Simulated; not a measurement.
```sh
dft run in.yaml --threads 2 --pin off --events-out ev --progress --plain --max-ram 32768MiB --backend cpu
```

```yaml
crystal:
  periodic: [false, false, false]
  atoms:
    - {symbol: O, position_ang: [-1.994373, -1.292171, 0.123776]}
    - {symbol: Si, position_ang: [-0.815720, -0.682042, -0.864567]}
    - {symbol: Si, position_ang: [0.746750, 0.407123, 0.486552]}
    - {symbol: O, position_ang: [1.938484, 0.856298, -0.546295]}
    - {symbol: Cl, position_ang: [1.439557, -0.933119, 1.892945]}
    - {symbol: H, position_ang: [-2.833493, -1.524016, -0.277810]}
    - {symbol: H, position_ang: [-1.422396, 0.219973, -1.896590]}
    - {symbol: H, position_ang: [0.274749, 1.571905, 1.282332]}
    - {symbol: H, position_ang: [2.666452, 1.376048, -0.200343]}
basis:
  gaussian: {orbitals: def2-TZVPP}
magnetization: {spin_polarized: true, initial_magnetization: 1}
hamiltonian: {xc: r2scan, dispersion: d4}
output: {forces: true, orbitals: {seedname: orbitals}}
```

What structure does this define?

The molecule is ClH4O2Si2. Its SMILES string is `O[SiH][Si@H](O)Cl`. It has no ring. Among its groups: Si–H bond, Si–O bond. This geometry has C1 symmetry. It is an open-shell species. Coordination: 2 O bent; 1 Si trigonal pyramidal; 1 Si tetrahedral.

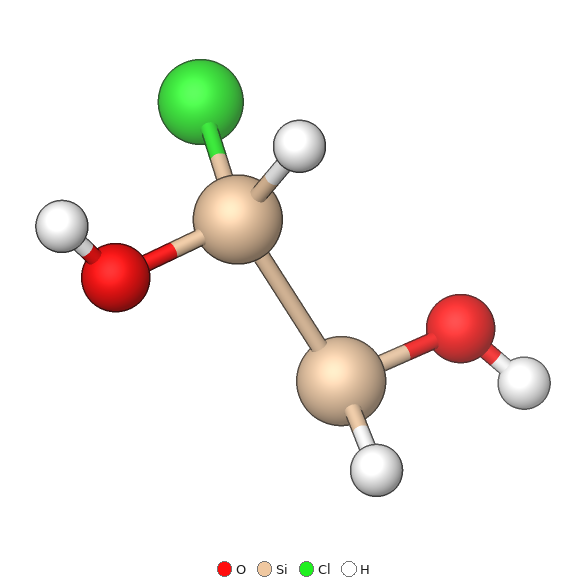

Cost: the r2SCAN-D4/def2-TZVPP single point behind this (9 atoms in its input) took 11 s of wall time on 2 threads of AMD EPYC 7R13. The host was shared, and the program was a development build.
